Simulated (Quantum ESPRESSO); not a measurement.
# Dipole at the next field: blue phosphorene, 1 layer

Method. Quantum ESPRESSO 7.5, PBE, GBRV ultrasoft; sawtooth field along the normal with dipole correction, ions clamped, threshold 1e-9 Ry; cell area 9.315 Å².

| field (V/Å) | dipole (e Å a cell) |
| --- | --- |
| 0 | 0.00000 |
| 0.1 | 0.01928 |
| 0.2 | 0.03858 |

To predict: What is the dipole at 0.4 V/Å, and what electrostatic thickness 4πα/A follows from the rows?

By hand: The slope is (0.03858 − (0.00000))/0.2 = 0.1929 e Å²/V, so 4πα/A = 180.95 × 0.1929/9.315 = 3.75 Å. Linear response gives p = 0.00000 + 0.1929 × (0.4) = 0.07716 e Å; a parabola through the three rows gives 0.07724.

**The withheld run.** p = 0.07724 e Å. The line misses by 0.1 % of the induced dipole and the parabola by 0.0 %. The response is linear over this range.

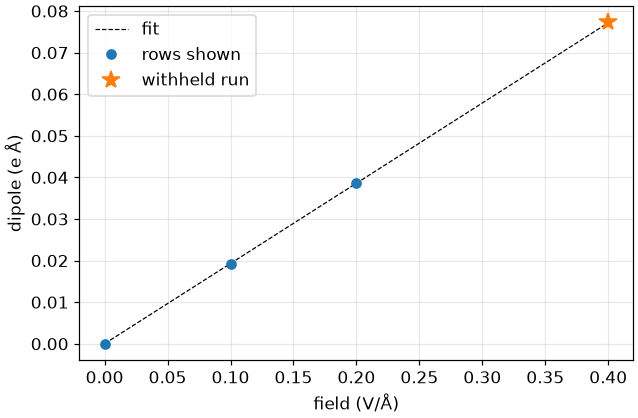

The rows shown, the fit and the withheld run.

Caveats: Electrons alone respond; local and semilocal functionals tend to overscreen.

Wall times in the study that this comes from, which may hold more runs than are used here (Quantum ESPRESSO's pw.x, SCF, PBE, P, 2 atoms, k-mesh 12×12×1, cutoff 40 Ry):

| hardware | runs | wall time |
| --- | --- | --- |
| 2 MPI ranks of Arm Neoverse V1, shared host | 3 | 33 to 59 s each |
| 2 MPI ranks of Arm Neoverse V1, overloaded host | 1 | 82 s |
